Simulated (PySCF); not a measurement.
## Electronic structure of C₄H₁₀NO₂Si (doublet) in real space

```yaml
atoms:
  - { symbol: C, position_ang: [-2.2219, -1.9550, 0.9012] }
  - { symbol: O, position_ang: [-1.0261, -1.3647, 0.6129] }
  - { symbol: C, position_ang: [-0.9968, -0.5006, -0.4846] }
  - { symbol: N, position_ang: [-1.8800, 0.5991, -0.2088] }
  - { symbol: C, position_ang: [-1.5094, 1.7863, -0.3481] }
  - { symbol: O, position_ang: [0.2969, -0.1668, -0.7430] }
  - { symbol: Si, position_ang: [1.4661, -0.1596, 0.4140] }
  - { symbol: C, position_ang: [2.9090, 0.6272, -0.5249] }
  - { symbol: H, position_ang: [-2.2446, -2.4026, 1.8743] }
  - { symbol: H, position_ang: [-3.1072, -1.5911, 0.4166] }
  - { symbol: H, position_ang: [-1.4173, -1.0104, -1.3767] }
  - { symbol: H, position_ang: [-2.2225, 2.5624, -0.1122] }
  - { symbol: H, position_ang: [-0.5212, 2.0876, -0.6956] }
  - { symbol: H, position_ang: [1.0549, 0.6570, 1.5616] }
  - { symbol: H, position_ang: [1.7682, -1.5227, 0.8448] }
  - { symbol: H, position_ang: [2.7383, 1.6776, -0.7422] }
  - { symbol: H, position_ang: [3.0908, 0.1233, -1.4692] }
  - { symbol: H, position_ang: [3.8141, 0.5593, 0.0683] }
```

Geometry: GFN2-xTB.

Method: UKS B3LYP, pcH-1 on C H N O Si, non-relativistic, mean-field spin-orbit, GIAO (PySCF).

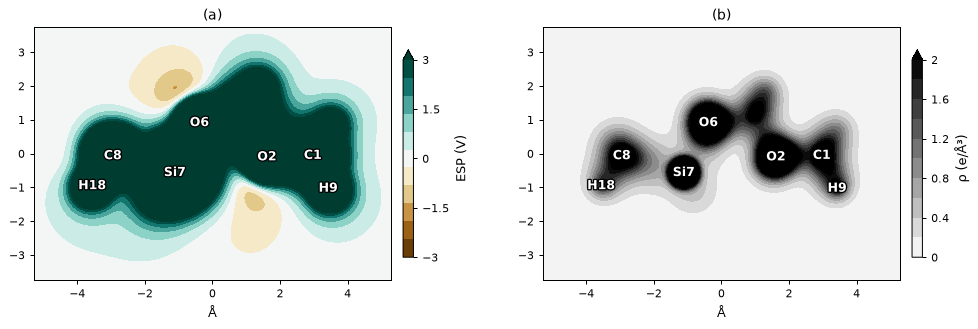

Figure 1. (a) electrostatic potential; (b) electron density on the plane of atoms O2, C1 and H9.

Interpret the plot.

The section cuts through C, O, Si and H sites. C–O (1.36 Å): ρ is about 2.2 e/Å³ halfway, with its minimum of 1.9 e/Å³ about 0.5 Å from C. Si–O (1.64 Å): the density is about 1.1 e/Å³ at the midpoint. C–Si (1.89 Å): the density is about 0.94 e/Å³ at the midpoint. C–H (1.07 Å): ρ is about 2.1 e/Å³ halfway. In this plane, outside the dense part of the molecule, the potential is most negative (−1.4 V) near O6.

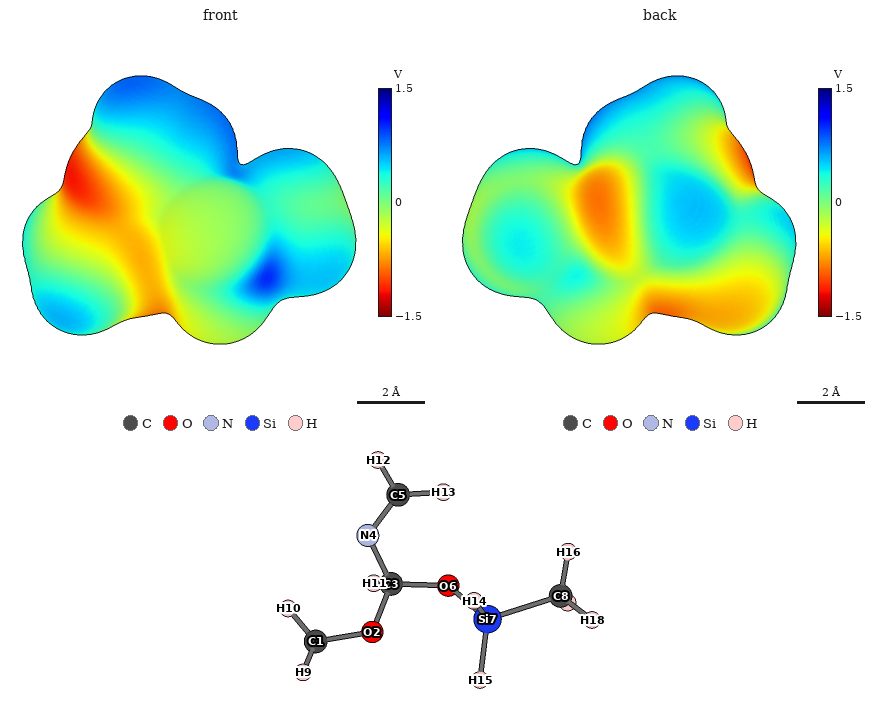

Figure 2. The molecular electrostatic potential painted on the density surface at 0.001 e/bohr³, seen from the front and from behind; the colour scale runs from red (negative) to blue (positive). The bare structure is drawn below in the same view.

Which sites attract a positive test charge, and which a negative one?

A positive charge is drawn to the negative regions and a negative charge to the positive ones. The most negative region (about −1.1 V) lies over N4, the most positive (about +0.9 V) over Si7. N4 is a likely acceptor of a hydrogen bond.

Timing: the PySCF run behind this (18 atoms in its input) took 2 min (wall time) on one thread of Arm Neoverse V1, with a peak memory of 1.1 GiB. The host was shared with other jobs, which can slow a run.
